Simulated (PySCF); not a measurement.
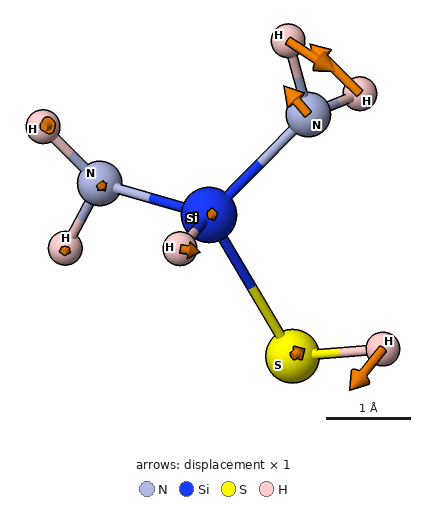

This is a relaxation of SiN2H6S. The starting structure is drawn; orange arrows show the displacements, at their true length. The two geometries are superimposed by the best rigid fit.

The picture is a ball-and-stick view, seen at a tilt.

The start comes from GFN2-xTB. Its atoms were then displaced at random by about 0.01 Å.

Method: PySCF 2.14.0, density-fitted response routines, PBE0-D3(BJ)/def2-SVP geometry optimisation, gas phase. 

> Which element moves most?

Hydrogen: up to 0.86 Å, against 0.47 Å for nitrogen.

> Describe the change and its energy.

After 15 geometry steps the energy has fallen by 6.33 kcal/mol. The largest move after the best rigid fit is that of an H atom, 0.86 Å. By element the largest moves are H 0.86 Å, N 0.47 Å, S 0.20 Å, Si 0.13 Å. Some distances before and after: H–S 1.305 → 1.350 Å, H–Si 1.463 → 1.497 Å, N–Si 1.692 → 1.720 Å, S–Si 2.187 → 2.164 Å. Among the angles between lasting bonds that change: N–Si–S 105.8° → 119.6°, N–Si–N 116.0° → 106.0°, H–N–H 106.5° → 111.2°. Among other motions, groups turn about S–Si by about 45°.

Timing: the PBE0-D3(BJ)/def2-SVP geometry optimisation behind this (10 atoms in its input) took 75 s on one thread of Arm Neoverse N1, with a peak memory of 0.39 GiB. The host was shared with other jobs, which can slow a run.
